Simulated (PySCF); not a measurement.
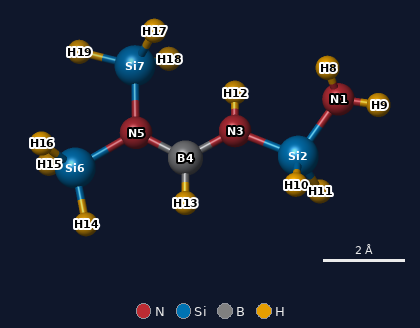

*The structure (ball-and-stick view, seen at a tilt; atoms are numbered from 1 in the order of the input).*

Run report: BSi$_{3}$N$_{3}$H$_{12}$, NMR shielding calculation

System: BSi$_{3}$N$_{3}$H$_{12}$.
Method: GIAO PBE0/pcSseg-1 NMR shielding, non-relativistic, gas phase (PySCF 2.14.0).

The geometry comes from this level: GFN2-xTB. It belongs to a series of runs on one base structure; here: H on B replaced by N(SiH3)2. Figures and captions count atoms from 1; the log counts them from 0 in places.

### The input
```
{"job": {"kind": "nmr", "xc": "PBE0", "basis": "pcSseg-1"}, "charge": 0, "multiplicity": 1}
N      3.518466     0.698921     0.504099
Si     2.621857    -0.337459    -0.549168
N      0.977855     0.033864    -0.160052
B     -0.190216    -0.601858    -0.609229
N     -1.501004    -0.153769    -0.249080
Si    -2.918241    -1.009555    -0.805324
Si    -1.713922     1.232899     0.790272
H      3.317066     0.661016     1.491229
H      4.515102     0.741574     0.369743
H      2.838548    -1.780592    -0.359892
H      3.000993     0.067720    -1.907759
H      0.857788     0.856296     0.411336
H     -0.062356    -1.540454    -1.301522
H     -2.519728    -2.037707    -1.760035
H     -3.812552    -0.040409    -1.448104
H     -3.582783    -1.621059     0.353097
H     -1.088855     0.980576     2.096685
H     -1.117568     2.424090     0.170387
H     -3.150252     1.435155     0.971021
```

The first line tells a small driver script what to run in PySCF; the rest is the geometry in Å.

Run on 1 CPU thread, shared host.

Launch command:
```bash
OMP_NUM_THREADS=1 python <driver script> task.json out
```

### Output
```
coarse grid: 16584 points
cycle   1  E = -1064.1758886363  dE =  4.756e-01  |g| = 6.565e-01  |ddm| = 3.859e+00
cycle   2  E = -1064.0923783004  dE =  8.351e-02  |g| = 8.991e-01  |ddm| = 1.281e+00
cycle   3  E = -1064.2673866710  dE = -1.750e-01  |g| = 7.612e-02  |ddm| = 8.278e-01
cycle   4  E = -1064.2683846344  dE = -9.980e-04  |g| = 3.925e-02  |ddm| = 8.908e-02
cycle   5  E = -1064.2686914423  dE = -3.068e-04  |g| = 1.141e-02  |ddm| = 3.497e-02
cycle   6  E = -1064.2687184444  dE = -2.700e-05  |g| = 2.386e-03  |ddm| = 1.008e-02
cycle   7  E = -1064.2687197311  dE = -1.287e-06  |g| = 6.146e-04  |ddm| = 2.284e-03
final grid: 144432 points
cycle   8  E = -1064.2977898453  dE = -2.391e-05  |g| = 8.231e-03  |ddm| = 2.234e-02
cycle   9  E = -1064.2977753238  dE =  1.452e-05  |g| = 1.172e-02  |ddm| = 1.570e-02
cycle  10  E = -1064.2978040490  dE = -2.873e-05  |g| = 6.913e-04  |ddm| = 9.085e-03
cycle  11  E = -1064.2978041276  dE = -7.864e-08  |g| = 3.204e-04  |ddm| = 6.642e-04
cycle  12  E = -1064.2978041483  dE = -2.070e-08  |g| = 7.191e-05  |ddm| = 2.587e-04
cycle  13  E = -1064.2978041494  dE = -1.098e-09  |g| = 1.961e-05  |ddm| = 7.324e-05
cycle  14  E = -1064.2978041495  dE = -8.617e-11  |g| = 5.028e-06  |ddm| = 1.881e-05
```

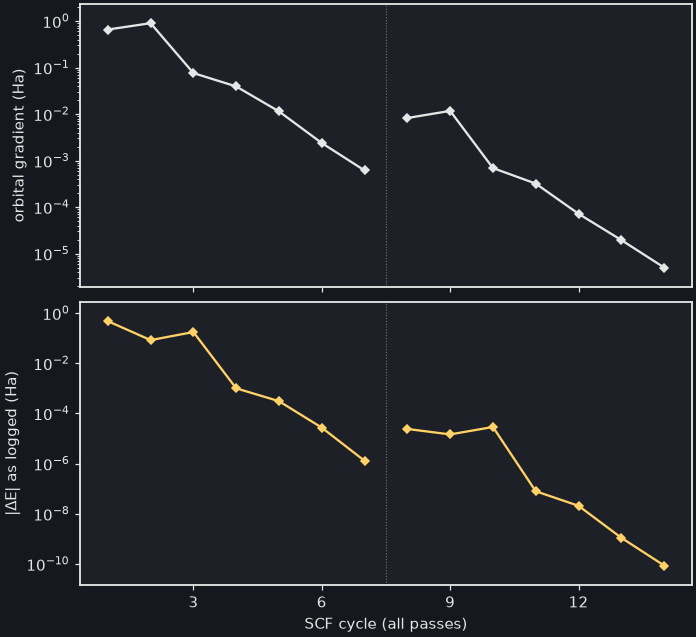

*Convergence of the self-consistent field: orbital gradient and size of the energy change against the SCF cycle. The dotted line marks the change from a coarse to the final integration grid.*

The first 7 cycles use a coarse grid, the final grid takes over at cycle 8, and the field converges after 14 cycles in all.

```
converged SCF energy = -1064.2978041495

GIAO shielding tensors (ppm)
atom      isotropic    diamagn.    paramagn.     s11        s22        s33       span
  0 N      255.767     315.902     -60.135    215.175    259.930    292.198     77.023
  1 Si     380.439     880.049    -499.610    353.430    366.743    421.145     67.715
  2 N      174.021     328.922    -154.902    104.493    195.948    221.621    117.128
  3 B       70.473     197.791    -127.318     39.529     66.321    105.570     66.041
  4 N      215.707     331.517    -115.810    130.157    246.916    270.048    139.891
  5 Si     390.584     879.383    -488.798    335.701    374.713    461.339    125.637
  6 Si     411.027     881.927    -470.900    376.200    385.408    471.473     95.273
  7 H       31.493      32.107      -0.614     24.120     29.022     41.338     17.218
  8 H       31.615      27.239       4.376     24.257     26.581     44.008     19.751
  9 H       26.169      29.816      -3.646     22.601     24.808     31.099      8.498
 10 H       26.515      29.225      -2.710     23.250     24.617     31.678      8.428
 11 H       29.292      38.535      -9.243     22.037     31.529     34.310     12.273
 12 H       27.187      34.134      -6.947     23.794     27.889     29.876      6.082
 13 H       26.836      28.915      -2.079     23.428     25.803     31.277      7.849
 14 H       26.906      28.500      -1.593     23.280     25.231     32.208      8.929
 15 H       26.905      28.620      -1.715     23.252     24.996     32.466      9.214
 16 H       26.984      31.614      -4.631     23.677     25.301     31.973      8.297
 17 H       26.896      31.238      -4.342     23.577     25.166     31.945      8.368
 18 H       27.093      30.001      -2.908     23.388     26.265     31.625      8.237
```

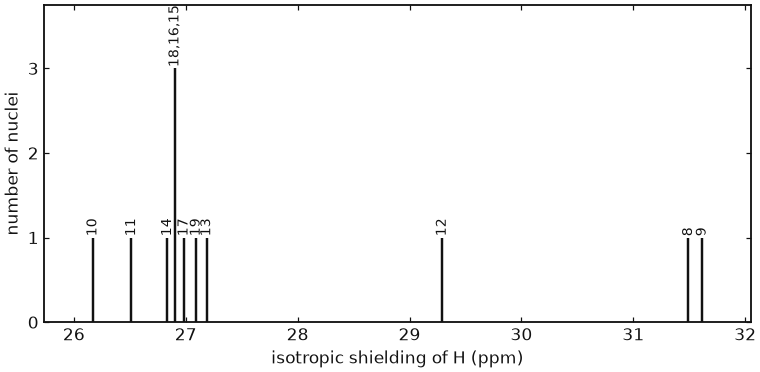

*Isotropic shieldings of the hydrogen nuclei in this fixed geometry, labelled by atom number; shielding grows to the right, so chemical shift grows to the left.*

The least shielded is H10 (26.2 ppm), the most shielded H9 (31.6 ppm).

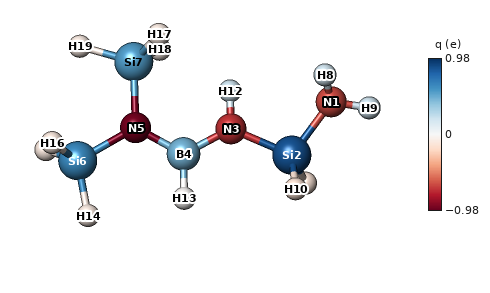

*Mulliken charges, as the colour of each atom (ball-and-stick view, seen on its broad side; atoms are numbered from 1 in the order of the input).*

By element: N −0.94 to −0.64, Si +0.55 to +0.84, B +0.47 and H −0.13 to +0.20 e.

### Summary

```json
{"quantity": "outcome", "value": "converged"}
{"quantity": "total energy", "value": "−1064.297804 hartree"}
{"quantity": "HOMO", "value": "−7.33 eV"}
{"quantity": "LUMO", "value": "0.32 eV"}
{"quantity": "dipole moment", "value": "1.79 D"}
{"quantity": "isotropic shielding, N", "value": "174.0 to 255.8 ppm"}
{"quantity": "isotropic shielding, Si", "value": "380.4 to 411.0 ppm"}
{"quantity": "isotropic shielding, B", "value": "70.5 ppm"}
{"quantity": "isotropic shielding, H", "value": "26.2 to 31.6 ppm"}
{"quantity": "wall time", "value": "38 s"}
{"quantity": "peak memory", "value": "0.92 GiB"}
```

Hardware: one thread of Arm Neoverse V1. The machine was shared with other jobs.
